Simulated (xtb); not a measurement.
# One shape, several levels: AlNH2Br2 (SMILES [NH2][Al]([Br])[Br])

Wanted: a comparison of 3 runs (GFN-FF, GFN0-xTB, GFN1-xTB) of AlNH2Br2. 

The calculation is run with xtb 6.7.1.

4 further runs of the same task are left out: 4 set aside as unsound or not needed.

### 1 Starting point

The species is AlNH2Br2 (6 atoms), meant as a singlet with charge 0. As SMILES, `[NH2][Al]([Br])[Br]`. Geometry: optimised at GFN2-xTB.

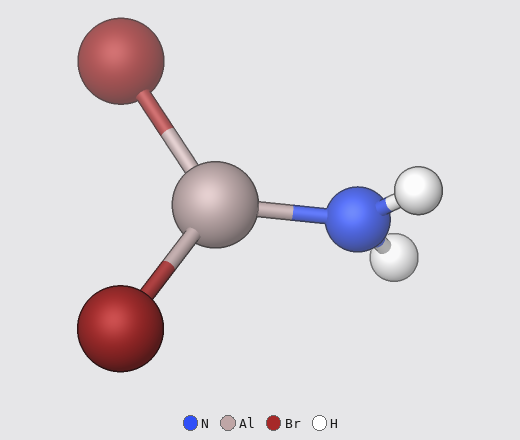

The structure, seen from a chosen angle (nitrogen blue, aluminium light grey, bromine red, hydrogen white).

### 2 Energy and forces at GFN-FF (run 1)

Input file .CHRG:

```
0
```

Input file .UHF:

```
0
```

Input file in.coord:

```
$coord angs
    -0.1680500     1.0484000    -0.0353300  N
     0.1167900    -0.6937300     0.0121200  Al
     1.9446400    -1.5605900     1.0111200  Br
    -1.3296000    -2.1447000    -0.9320000  Br
    -0.6508500     1.6013400     0.6608000  H
     0.1292700     1.6851700    -0.7628100  H
$end
```

Run with:

```bash
$ xtb in.coord --grad -v --gfnff | tee run.log
```

Standard output:

```text
* xtb version 6.7.1
[...]
         ::                     SUMMARY                     ::
         :::::::::::::::::::::::::::::::::::::::::::::::::::::
         :: total energy              -0.603809965746 Eh    ::
         :: gradient norm              0.063545623196 Eh/a0 ::
         ::.................................................::
         :: bond energy               -0.616692514966 Eh    ::
         :: angle energy               0.002999284669 Eh    ::
         :: torsion energy             0.001378322864 Eh    ::
         :: repulsion energy           0.043327598705 Eh    ::
         :: electrostat energy        -0.031885787588 Eh    ::
         :: dispersion energy         -0.002935765750 Eh    ::
         :: HB energy                 -0.000000006149 Eh    ::
         :: XB energy                  0.000000000000 Eh    ::
         :: bonded atm energy         -0.000001097531 Eh    ::
         :: external energy            0.000000000000 Eh    ::
         :: add. restraining           0.000000000000 Eh    ::
         :: total charge              -0.000000000000 e     ::
[...]
molecular dipole:
                 x           y           z       tot (Debye)
 q only:       -0.100       0.627      -0.015       1.615
           -------------------------------------------------
          | TOTAL ENERGY               -0.603809965746 Eh   |
          | GRADIENT NORM               0.063545623196 Eh/α |
           -------------------------------------------------
########################################################################
[WARNING] Runtime exception occurred
-1- gfnff_setup: Could not read topology file.
########################################################################
[...]
```

Standard error:

```text
normal termination of xtb
```

Wall time 0.021 s (1 thread of Intel Xeon Platinum 8559C (Emerald Rapids), shared host).

### 3 Energy and gradient at GFN0-xTB (run 2)

Input file geom.xyz:

```xyz
6

N     -0.168050     1.048400    -0.035330
Al     0.116790    -0.693730     0.012120
Br     1.944640    -1.560590     1.011120
Br    -1.329600    -2.144700    -0.932000
H     -0.650850     1.601340     0.660800
H      0.129270     1.685170    -0.762810
```

Run with:

```bash
$ xtb geom.xyz --gfn 0 --grad -P 1 > xtb.out 2> xtb.err
```

Standard output:

```text
* xtb version 6.7.1
[...]
          :  # basis functions                  38          :
[...]
          :  # electrons                        24          :
[...]
 Zeroth order Hamiltonian       ...        0 min,  0.000 sec ( 12.537%)
[...]
         ::                     SUMMARY                     ::
         :::::::::::::::::::::::::::::::::::::::::::::::::::::
         :: total energy             -12.713931351691 Eh    ::
         :: gradient norm              0.021696619670 Eh/a0 ::
         :: HOMO-LUMO gap              4.459711651550 eV    ::
         ::.................................................::
         :: H0 energy                -12.645083794398 Eh    ::
         :: repulsion energy           0.072944966852 Eh    ::
         :: electrostat energy        -0.140282860581 Eh    ::
         :: -> Gsolv                   0.000000000000 Eh    ::
         ::    -> Gsasa                0.000000000000 Eh    ::
         ::    -> Gshift               0.000000000000 Eh    ::
         :: dispersion energy         -0.001509663564 Eh    ::
         :: short-range corr.          0.000000000000 Eh    ::
         :: add. restraining           0.000000000000 Eh    ::
         :: total charge              -0.000000000000 e     ::
         :::::::::::::::::::::::::::::::::::::::::::::::::::::
[...]
        12        2.0000           -0.4236517             -11.5281 (HOMO)
        13                         -0.2597603              -7.0684 (LUMO)
[...]
     #   Z          covCN         q      C6AA      α(0)
     1   7 N        2.504    -1.041    52.994    10.896
     2  13 Al       2.371     0.491   142.409    23.913
     3  35 Br       0.795    -0.173   185.111    21.950
     4  35 Br       0.795    -0.173   185.105    21.949
     5   1 H        0.861     0.448     0.400     0.991
     6   1 H        0.861     0.448     0.401     0.991
[...]
          | TOTAL ENERGY              -12.713931351691 Eh   |
          | GRADIENT NORM               0.021696619670 Eh/α |
          | HOMO-LUMO GAP               4.459711651550 eV   |
           -------------------------------------------------
[...]
```

Standard error:

```text
normal termination of xtb
```

Run time: 0.025 s. Hardware: 1 thread of Intel Xeon Platinum 8559C (Emerald Rapids), shared host.

### 4 Energy and gradient at GFN1-xTB (run 3)

.CHRG is that of step 2.

.UHF is that of step 2.

Input file mol.coord:

```
$coord
     -0.317568475243      1.981188869058     -0.066764023983  n
      0.220701114095     -1.310959704437      0.022903480630  al
      3.674837010992     -2.949087692830      1.910739879132  br
     -2.512579855302     -4.052895619485     -1.761224748151  br
     -1.229928248213      3.026094032408      1.248731023153  h
      0.244284896130      3.184509773436     -1.441501985126  h
$end
```

Run with:

```bash
$ xtb mol.coord --json --grad --gfn 1 > mol.out
```

Standard output:

```text
* xtb version 6.7.1
[...]
          :  # basis functions                  38          :
[...]
          :  # electrons                        24          :
[...]
          :  Hamiltonian                  GFN1-xTB          :
[...]
          :  net charge                          0          :
          :  unpaired electrons                  0          :
[...]
   *** convergence criteria satisfied after 10 iterations ***
[...]
         ::                     SUMMARY                     ::
         :::::::::::::::::::::::::::::::::::::::::::::::::::::
         :: total energy             -13.478423354707 Eh    ::
         :: gradient norm              0.024369333946 Eh/a0 ::
         :: HOMO-LUMO gap              3.422623965092 eV    ::
         ::.................................................::
         :: SCC energy               -13.554202508376 Eh    ::
         :: -> electrostatic           0.028268508853 Eh    ::
         :: repulsion energy           0.078035505683 Eh    ::
         :: dispersion energy         -0.002256351978 Eh    ::
         :: halogen bond corr.        -0.000000000035 Eh    ::
         :: add. restraining           0.000000000000 Eh    ::
         :: total charge              -0.000000000000 e     ::
         :::::::::::::::::::::::::::::::::::::::::::::::::::::
[...]
        12        2.0000           -0.3831735             -10.4267 (HOMO)
        13                         -0.2573944              -7.0041 (LUMO)
[...]
     #   Z sym  total        # sym  WBO       # sym  WBO       # sym  WBO
 ---------------------------------------------------------------------------
     1   7 n    2.979 --     2 al   1.050     5 h    0.892     6 h    0.892
     2  13 al   3.763 --     4 br   1.308     3 br   1.308     1 n    1.050
     3  35 br   1.458 --     2 al   1.308
     4  35 br   1.458 --     2 al   1.308
     5   1 h    0.953 --     1 n    0.892
     6   1 h    0.953 --     1 n    0.892
 ---------------------------------------------------------------------------
[...]
          | TOTAL ENERGY              -13.478423354707 Eh   |
          | GRADIENT NORM               0.024369333946 Eh/α |
          | HOMO-LUMO GAP               3.422623965092 eV   |
           -------------------------------------------------
[...]
```

Standard error:

```text
normal termination of xtb
```

Run time: 0.029 s. Hardware: 1 thread of Intel Xeon Platinum 8559C (Emerald Rapids), shared host.

### 5 All runs side by side

```csv
run,level,energy (Eh),dipole moment (D),dispersion energy (kJ/mol),largest force (eV/Å),wall time
1,GFN-FF,-0.603810,1.61,-7.71,2.779,0.021 s
2,GFN0-xTB,-12.713931,2.47,-3.96,0.866,0.025 s
3,GFN1-xTB,-13.478423,3.53,-5.92,0.730,0.029 s
```

### 6 Results

| quantity | value |
| --- | --- |
| run 3: total energy | -13.47842 Eh |
| run 3: dipole moment | 3.53 D |
| run 3: HOMO energy | -10.43 eV |
| run 3: LUMO energy | -7.00 eV |
| run 3: HOMO–LUMO gap | 3.42 eV |
| run 3: dispersion energy | -5.92 kJ/mol |
| run 3: largest force on an atom | 0.730 eV/Å |

The dipole moment (its size) runs from 1.61 D (GFN-FF) to 3.53 D (GFN1-xTB). Force-field and semi-empirical energies have zeros of their own, so their totals don't compare. All runs together took 0.075 s, the longest 0.029 s.
